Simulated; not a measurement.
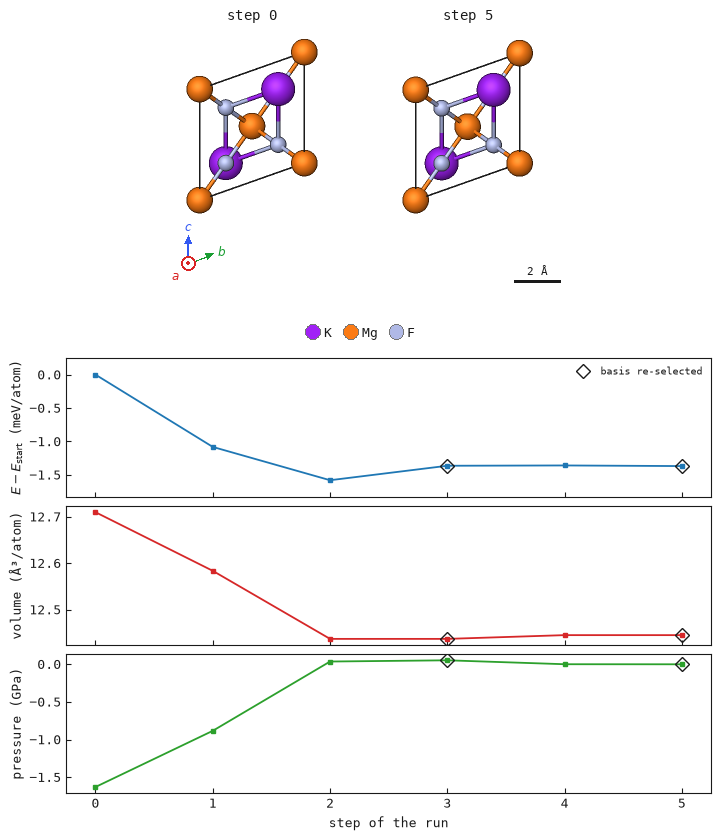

First and last geometry of a relaxation of solid KMgF$_{3}$ (built on the CsInF3-225 type type), with the history of the run. A ball-and-stick model of the cell of the calculation, seen along the a axis.

These are results of DFT, r2SCAN+rVV10, plane waves, PAW, not measurements. (plane-wave cutoff 500 eV; k-point mesh 6 × 6 × 6; occupations fermi dirac; smearing width 0.03 eV; no spin polarisation; cell and atoms relaxed; force threshold 0.01 eV/Å; at most 120 steps)

### Did the run converge, and what did it change?

It converged. The atoms keep their places relative to the cell (all moves are under 0.005 Å). The drawn cell changes as follows: a = b = c 5.644 → 5.604 Å (−0.7 %); the volume changes by −2.1 %. Some distances before and after: K–Mg 3.456 → 3.432 Å, F–K 2.822 → 2.802 Å, F–Mg 1.995 → 1.981 Å. The space group stays Pm-3m (No. 221). Over 3 accepted moves (5 points after the start) the energy falls by 1.4 meV per atom. All forces vanish by symmetry, so only the cell relaxes. The pressure goes from −1.63 to 0.00 GPa. At 2 points the geometry stayed and the basis and grid were re-selected for the new cell (energy shift of 0.2 meV per atom at most each time). Cost: 31 s on 4 threads of Arm Neoverse V1, on a shared host, peak memory 1 GiB.
